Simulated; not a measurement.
# States layer by layer in W(211)

The density of states of W(211), projected onto the atoms of each layer (PBE, 22 × 14 k-points in the plane). Symbols along the top name the layers, the dashed line is the Fermi level. The brightest or darkest 1 % of values share one colour.

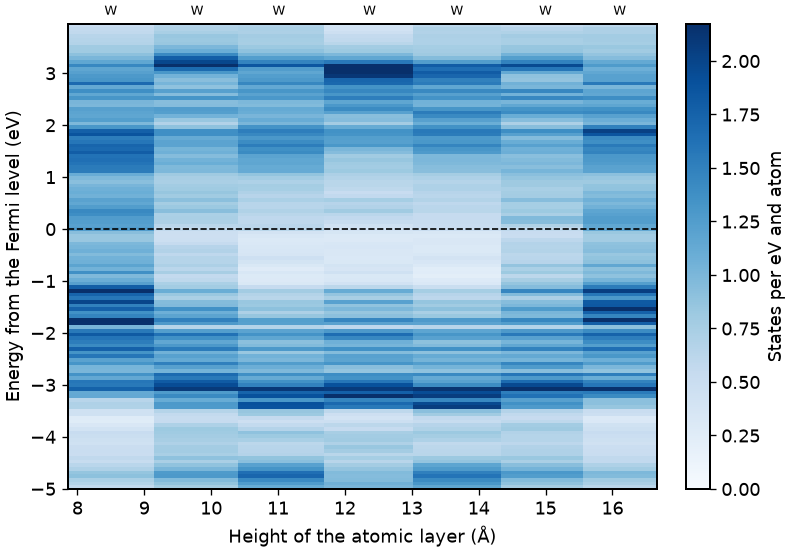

Within 1 eV of the Fermi level the lowest layer holds 1.10 states per eV and atom, the topmost 0.98 and the middle one 0.48. Spin–orbit coupling is left out.

Unless a measurement is named, the values are calculated.

Run time: 4.4 min on 2 threads of Arm Neoverse N1, shared host (SCF and DOS, PBE, W, 7 atoms, k-mesh 22×14×1, cutoff 420 eV).
